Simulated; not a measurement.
# Single-point calculation of TaNb2N3

System: TaNb2N3 (P4mm, 6 atoms in the cell).
Method: DFT PBE, scalar-relativistic, plane waves, PAW, no spin polarisation.

The structure was made by a generator, so it may or may not be a known phase. Figures and captions count atoms from 1; the log counts them from 0 in places.

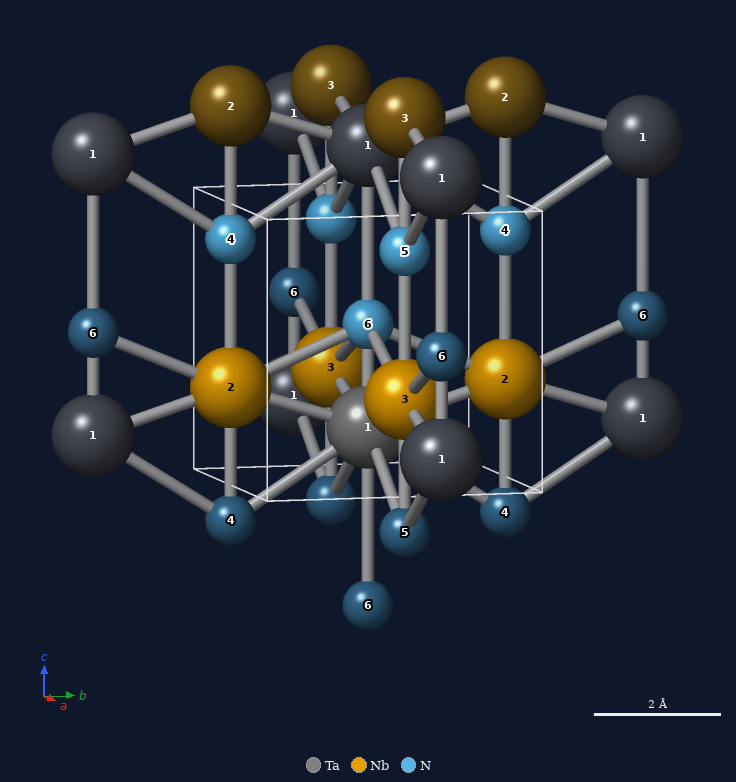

The input geometry (ball-and-stick view of the cell of the calculation, seen slightly off an axis; neighbours outside the cell are drawn fainter; atoms are numbered from 1 in the order of the input).

The input
```yaml
crystal:
  lattice:
    - [4.51565344, 0.0, 0.0]
    - [0.0, 4.51565344, 0.0]
    - [0.0, 0.0, 4.50066185]
  atoms:
    - { symbol: Ta, position: [0.5, 0.5, 0.19124851] }
    - { symbol: Nb, position: [0.5, 0.0, 0.34706614] }
    - { symbol: Nb, position: [0.0, 0.5, 0.34706614] }
    - { symbol: "N", position: [0.5, 0.0, 0.87453607] }
    - { symbol: "N", position: [0.0, 0.5, 0.87453607] }
    - { symbol: "N", position: [0.5, 0.5, 0.55700762] }
basis:
  ecutwfc: 420
kpoints:
  mp_grid: { grid: [4, 4, 4] }
hamiltonian:
  xc: pbe
scf:
  occupations: { method: gaussian, width: 0.1 }
  lower_state_search: "off"
output:
  forces: true
  stress: true
  eigenvalues: true
```

Run on 1 thread of AMD EPYC (Zen 3), 189 GiB of memory available, shared host.

Command:
```bash
dft run input.yaml --threads 1 --pin off --max-ram 2560MiB --backend cpu --events-out ev --progress --plain --runs-dir out
```

Output
```
Engine: dft, x86_64-unknown-linux-gnu
Pseudopotentials: kind: paw
Pseudopotential: Ta, paw, valence charge 13, recommended cutoff 420 eV (normal), Ta.paw
Pseudopotential: Nb, paw, valence charge 13, recommended cutoff 420 eV (normal), Nb.paw
Pseudopotential: N, paw, valence charge 5, recommended cutoff 420 eV (normal), N.paw
Functional definition: PBE
  parameter kappa = 0.804
  parameter beta = 0.06672455060314922
  exchange = pbe_x(kappa = kappa, mu = beta*pi^2/3)
  correlation = pbe_c(beta = beta)
Crystal: 6 atoms, lattice volume = 91.774 Å³
Basis set: ecut = 420 eV, 1791 PW (Γ), exchange–correlation on 64×64×64 points (8 copies of the dense FFT grid, shifted against one another)
Bands: 33, of which v1, the nominal top of the filled ones, is band 27 counted from 1 (26 counted from 0)
Symmetry: 8 space group operations
Space group: P4mm (ITA 99), of the structure as read, at distance tolerance 4.5e-5 Å
k-points: 18 of 64 (time reversal used)
Non-local potential: Ta, projectors of the file, l = 0: 3, l = 1: 2, l = 2: 2, l = 3: 1
Non-local potential: Nb, projectors of the file, l = 0: 3, l = 1: 2, l = 2: 2, l = 3: 1
Non-local potential: N, projectors of the file, l = 0: 2, l = 1: 2, l = 2: 1
PAW form: soft (Blöchl's): semilocal exchange-correlation on the pseudo side does not see the compensation charge
PAW one-centre angular grid: Ta, 590 points (default); XC on 64 Gauss nodes
PAW one-centre angular grid: Nb, 590 points (default); XC on 64 Gauss nodes
PAW one-centre angular grid: N, 110 points (default); XC on 64 Gauss nodes
Initial density: superposition of atomic densities (neutral atoms: chi_scale 0, normalization atom), corrected by the library's trained network
Initial wavefunctions: pseudopotential atomic-orbital guess
Functional: x = pbe(κ = 0.804, μ = 0.2195149727645171), c = pbe(β = 0.06672455060314922)
SCF iter   1: F=—  HF=-20179.061588 eV  |F-HF|=—  |Δ(HF+E_count)|=         —  Δρ=2.11e-2  dr2=4.08e-1  ethr=1.77e-3  ⟨swp⟩=5.8  Hψ=2458  notcnv=0
preconditioner: auto → LDOS  [metal: Δε(μ)=0.019 eV  Ē_g=6.506 eV  σ=0.100 eV  W_gap=0.11  n_scr=26 (ndim 8)  ℏωp=21.2 eV  f_vac=0.037  D(μ)=7.75/eV (n_scr^D=80)  β→1.0]
SCF iter   2: F=—  HF=-20179.005587 eV  |F-HF|=—  |Δ(HF+E_count)|=   5.60e-2  Δρ=1.17e-2  dr2=8.80e-2  ethr=7.56e-4  ⟨swp⟩=2.4  Hψ=1106  notcnv=0  defer=17
SCF iter   3: F=—  HF=-20178.984209 eV  |F-HF|=—  |Δ(HF+E_count)|=   2.14e-2  Δρ=3.73e-3  dr2=2.04e-2  ethr=1.63e-4  ⟨swp⟩=2.0  Hψ=1093  notcnv=0  defer=17
SCF iter   4: F=—  HF=-20178.981447 eV  |F-HF|=—  |Δ(HF+E_count)|=   2.76e-3  Δρ=1.72e-3  dr2=3.91e-3  ethr=3.78e-5  ⟨swp⟩=2.0  Hψ=734  notcnv=0  defer=17
SCF iter   5: F=—  HF=-20178.980812 eV  |F-HF|=—  |Δ(HF+E_count)|=   6.35e-4  Δρ=5.94e-4  dr2=5.32e-4  ethr=7.25e-6  ⟨swp⟩=2.1  Hψ=778  notcnv=0  defer=17
SCF iter   6: F=—  HF=-20178.980741 eV  |F-HF|=—  |Δ(HF+E_count)|=   7.14e-5  Δρ=1.49e-4  dr2=3.84e-5  ethr=9.85e-7  ⟨swp⟩=2.0  Hψ=743  notcnv=0  defer=17
SCF iter   7: F=—  HF=-20178.980853 eV  |F-HF|=—  |Δ(HF+E_count)|=   1.12e-4  Δρ=6.56e-5  dr2=4.45e-6  ethr=7.11e-8  ⟨swp⟩=2.2  Hψ=897  notcnv=0  defer=16
SCF iter   8: F=—  HF=-20178.980852 eV  |F-HF|=—  |Δ(HF+E_count)|=   7.83e-7  Δρ=1.67e-5  dr2=3.19e-7  ethr=8.23e-9  ⟨swp⟩=2.0  Hψ=996  notcnv=0  defer=16
SCF iter   9: F=-20178.980852 eV  HF=-20178.980852 eV  |F-HF|=6.98e-9  |Δ(HF+E_count)|=   2.06e-8  Δρ=4.66e-6  dr2=2.36e-8  ethr=1.85e-10  ⟨swp⟩=8.9  Hψ=2423  notcnv=0
SCF 1 converged in 9 iterations: F = -20178.980852 eV  dr2 = 2.36e-8
  greatest PAW one-centre occupation: 1.000 electrons in one spin orbital (limit 2), on the Ta atom at site 0 (counted from 0), in its partial waves of l = 0
SCF converged after 9 iterations
Free energy (F): -20178.980852 eV
Harris-Foulkes:  -20178.980852 eV  (|F-HF|=6.98e-9)
Internal energy: -20178.937948 eV  (E = F + TS)
E sigma→0 (E₀):  -20178.959400 eV
Entropy (-TS):   -0.042904 eV (-7.151 meV/atom)
Fermi energy:    11.385692 eV
--- Per-component energies (eV) ---
  E_band       = -457.822512
  E_kinetic    = 1545.708246
  E_local      = -3892.014782  (includes V_loc(G=0)·N_el)
  E_nonlocal   = 403.178856
  E_hartree    = 1363.874768
  E_xc         = -746.636189
  E_vxc        = -854.606498  (∫ρ·V_xc dr)
  E_paw        = -14927.308386  (= ΣΔE_a)
  E_vpaw       = -387.837469  (= ΣTr[D̂ρ^β])
  E_aug_tail   = 0.000469  (compensation charges beyond the density's cutoff)
  E_ewald      = -3925.740931
  E_smearing   = -0.042904  (= −TS)
  E_closure    = 0.000000  (closes the sum)
  Σ components = -20178.980852   (vs F -20178.980852, Δ=0.00e0)
--- Forces (eV/Å), atoms counted from 1 ---
  atom   1  Ta     0.00000000     0.00000000   -18.77084145
  atom   2  Nb     0.00000000     0.00000000     1.22956112
  atom   3  Nb    -0.00000000     0.00000000     1.22956112
  atom   4  N      0.00000000     0.00000000     2.78676151
  atom   5  N      0.00000000     0.00000000     2.78676151
  atom   6  N     -0.00000000     0.00000000    10.73791836
  max |Σ_I F_I| component: 2.78e-4 eV/Å
--- Stress (GPa, compression-positive) ---
       36.260152       0.000000       0.000000
        0.000000      36.260152       0.000000
        0.000000       0.000000      -9.834258
  P = ⅓ Tr σ = 20.8953 GPa (208.953 kbar)
--- Band table (eV; the first three rows and the last of 18) ---
  k-point 0: bands = ["-55.6037", "-43.6123", "-43.5721", "-23.3603", "-23.3603", "-23.2006", "-19.7103", "-19.6557", "-19.4646", "-19.4646", "-19.0825", "-19.0825", "-3.1669", "-1.0853", "-0.9529", "6.5485", "6.5485", "7.1166", "8.2324", "8.8871", "8.8871", "9.0193", "9.0490", "9.7148", "10.5764", "10.6327", "11.2043", "11.2043", "12.6802", "12.6802", "13.6872", "13.6872", "14.8284"]
  k-point 1: bands = ["-55.6036", "-43.6122", "-43.5720", "-23.3593", "-23.3593", "-23.2066", "-19.7202", "-19.6649", "-19.4641", "-19.4641", "-19.0832", "-19.0832", "-2.7998", "-1.0327", "-0.6709", "6.0077", "6.0077", "7.1379", "7.5763", "8.4808", "8.6651", "9.2702", "9.4285", "9.5991", "9.5991", "9.9970", "10.8223", "10.8223", "13.2882", "13.2882", "14.1698", "14.1698", "14.8303"]
  k-point 2: bands = ["-55.6036", "-43.6121", "-43.5719", "-23.3584", "-23.3584", "-23.2126", "-19.7299", "-19.6740", "-19.4637", "-19.4637", "-19.0839", "-19.0839", "-2.3193", "-1.0715", "-0.3506", "5.6412", "5.6412", "6.6970", "7.1595", "7.7301", "8.3498", "8.5263", "9.2317", "9.7769", "9.7769", "9.9432", "10.9989", "10.9989", "13.8560", "13.8560", "14.8322", "14.8630", "14.8630"]
  k-point 17: bands = ["-55.5986", "-43.6126", "-43.6126", "-23.4376", "-22.6067", "-22.6067", "-19.9935", "-19.9785", "-19.6892", "-19.5524", "-19.5524", "-19.3113", "-2.2020", "-0.7610", "-0.7610", "5.7312", "5.7312", "6.3138", "7.3779", "7.3779", "7.6921", "8.4622", "8.6918", "10.7559", "10.7559", "10.9969", "11.3657", "13.3766", "13.6504", "13.7536", "13.9984", "13.9984", "15.2345"]
```

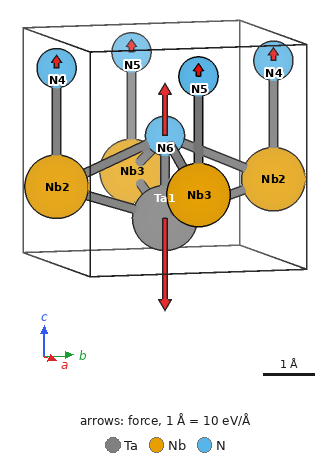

Forces on the atoms as red arrows (ball-and-stick view of the cell of the calculation, seen slightly off an axis; atoms are numbered from 1 in the order of the input); the smallest are left out. The largest act on Ta1 (18.77 eV/Å); N6 (10.74 eV/Å). The geometry is not a stationary point of this energy.

Results in brief

- outcome: converged
- space group (tolerance 0.01 Å): P4mm (99)
- electrons treated: 54
- free energy: −20178.9809 eV
- Fermi energy: 11.386 eV
- gap on the k-point mesh: none (metallic)
- pressure: 20.90 GPa
- largest force (length of the vector): 18.771 eV/Å
- wall time: 11 s
- peak memory: 0.36 GiB

Notes

Spin–orbit coupling is left out, which matters for Ta.
